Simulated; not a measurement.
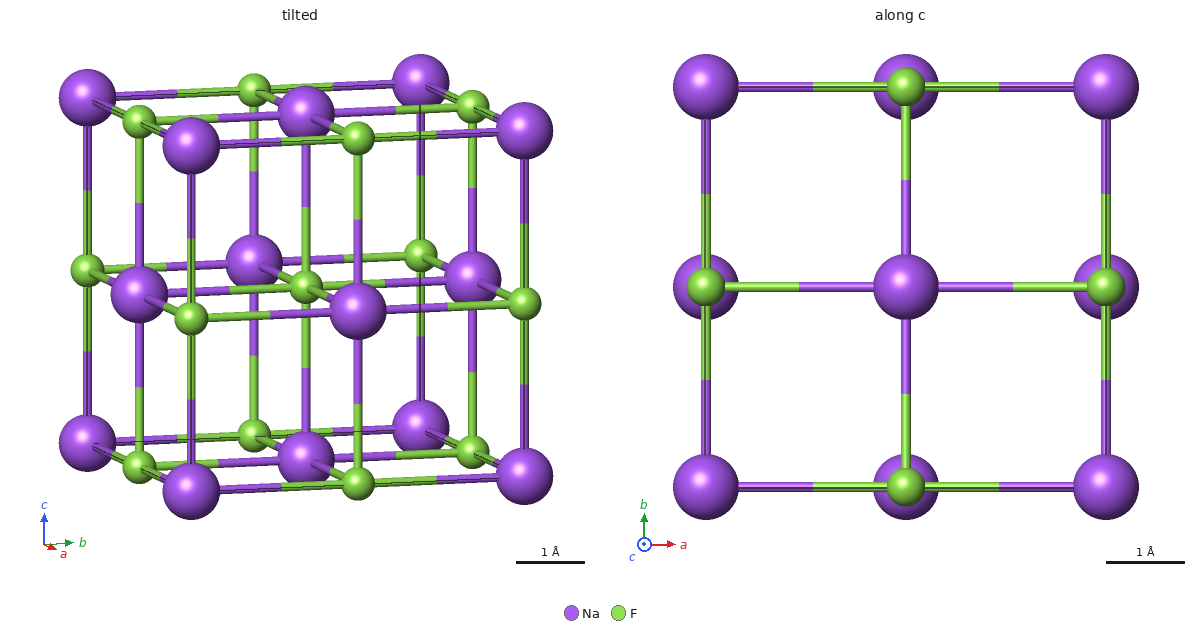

Drawn in the ball-and-stick manner and seen slightly off an axis and along the c axis. The wireframe shows the conventional unit cell. Cell: a = 5.16 Å, b = 5.16 Å, c = 5.16 Å, α = 90.00°, β = 90.00°, γ = 90.00°.

The structure is a generated cell, made by putting these elements into a known structure type (the compound may or may not exist in this form); no relaxation was done. An electronic-structure calculation with the program was run on it.

### What is this?

Formula: NaF. It belongs to space group Fm-3m (No. 225) and has a face-centred cubic lattice. It belongs to the family called rock salt (NaCl type). There are 8 atoms in the cell: 4 Na, 4 F. The coordination shell of Na holds six F in an octahedral arrangement at about 2.6 Å. F is linked to six Na in an octahedral arrangement at about 2.6 Å. The bonds build a three-dimensional framework.

Electronic-structure method: DFT, PAW plane waves, PBE0. Parameters: a basis cut at 420 eV, k-points about 0.53 Å⁻¹ apart, Fermi-Dirac smearing of 0.1 eV, no spin polarisation.

### What is the electronic character?

An insulator at this level, with a gap of 7.65 eV on the k-mesh.

### Predict the Bader charges.

Na +0.92 e; F -0.92 e.

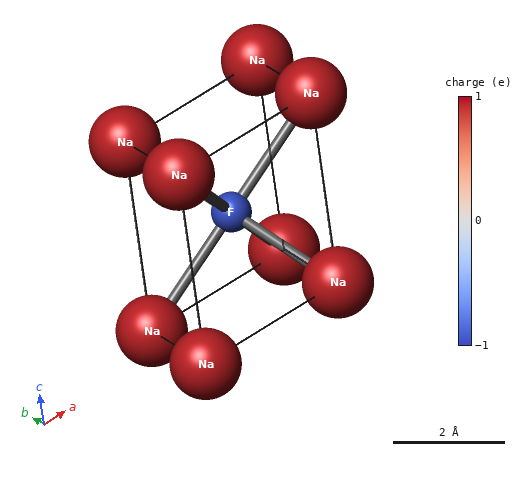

The atoms coloured by those charges. The run's cell of 2 atoms is drawn, so axes and origin can differ from the first picture.

### Is the structure relaxed at this level of theory?

No. All forces vanish to within 0.01 eV/Å. The pressure is -7.6 GPa, so the cell would contract.

The run behind this (2 atoms in its input) took 7.5 s on 2 threads (processor not recorded). The program was a development build.
